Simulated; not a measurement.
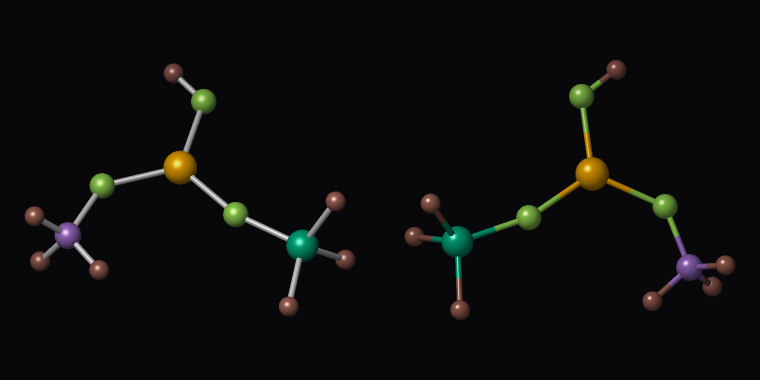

The same structure drawn twice, from different directions. Colours: carbon purple, oxygen green, aluminium orange, silicon teal, hydrogen brown.

Identify the structure.

Formula CH₇AlO₃Si. Its SMILES string is `C[O][Al]([OH])[O][SiH3]`. Among its groups: Si–H bond, Si–O bond. Coordination, clear cases only: 1 C tetrahedral; 2 O bent; 1 Al trigonal planar; 1 Si tetrahedral.

More results for the same structure follow; atom numbers are the same in all pictures, views and colours differ. The geometry was computed by an optimisation with PBE0-D4/def2-TZVP.

**Electronic properties**

Properties computed with RKS r2SCAN0-D4/def2-TZVPP.

Question: What is the LUMO energy (Kohn–Sham orbital)?

Answer: −0.30 eV.

Question: Give the dispersion correction at this level.

Answer: −7.7 kJ/mol.

Question: Give the HOMO energy (Kohn–Sham orbital) at this level.

Answer: −8.45 eV.

**Charges**

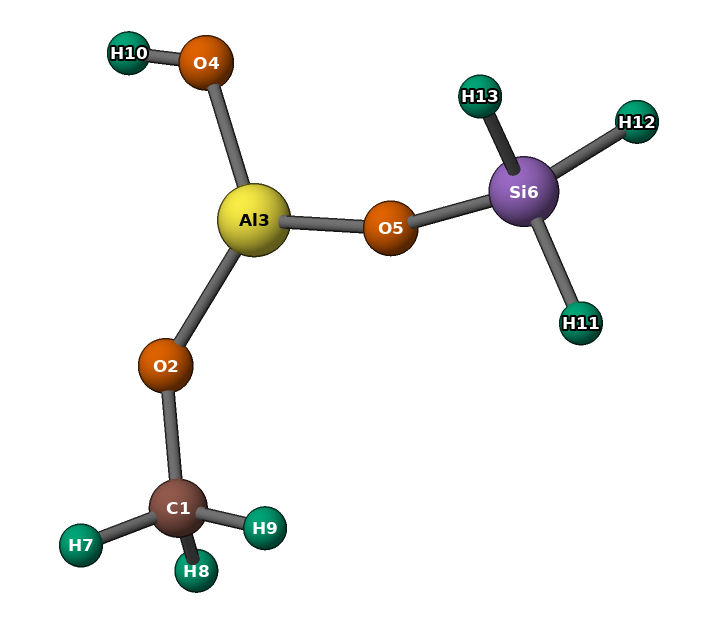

The questions are on Mulliken charges. Method: RKS B3LYP-D4/def2-TZVPP.

List the Mulliken charges.

```
atom  value (e)
  C1      −0.10
  O2      −0.38
 Al3       0.65
  O4      −0.41
  O5      −0.33
 Si6       0.36
  H7       0.09
  H8       0.09
  H9       0.09
 H10       0.18
 H11      −0.08
 H12      −0.08
 H13      −0.08
```

**Vibrations**

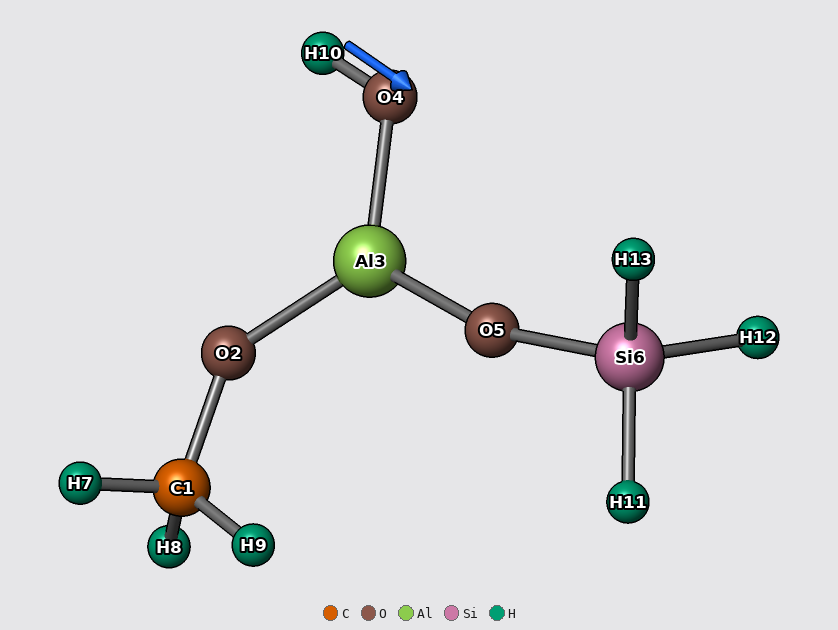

The arrows show one normal mode. Harmonic vibrations computed with RKS PBE0-D4/def2-TZVP at a stationary point of the same level.

Question: Describe the motion.

Answer: Mostly O–H stretching.

Question: At what wavenumber does it lie?

Answer: 3964 cm⁻¹; it is mode 33 of 33 counted from the lowest.

Mulliken values depend strongly on the basis set and can even reverse the polarity of a bond.

Wall-clock times with 13 atoms in the input: r2SCAN0-D4/def2-TZVPP single point, 2.3 s; B3LYP-D4/def2-TZVPP single point, 3.9 s; PBE0-D4/def2-TZVP relaxation, 20 s; PBE0-D4/def2-TZVP vibrational analysis, 93 s. They ran on one NVIDIA H100 GPU, with 2 threads of AMD EPYC 7R13. Launch command: `dft run in.yaml --threads 2 --pin off --events-out ev --progress --plain --max-ram 20480MiB --backend cuda --devices 0, --max-vram 18GiB`. The times give a sense of scale, and aren't a controlled comparison. The hosts and some GPUs were shared, and the program was a development build.
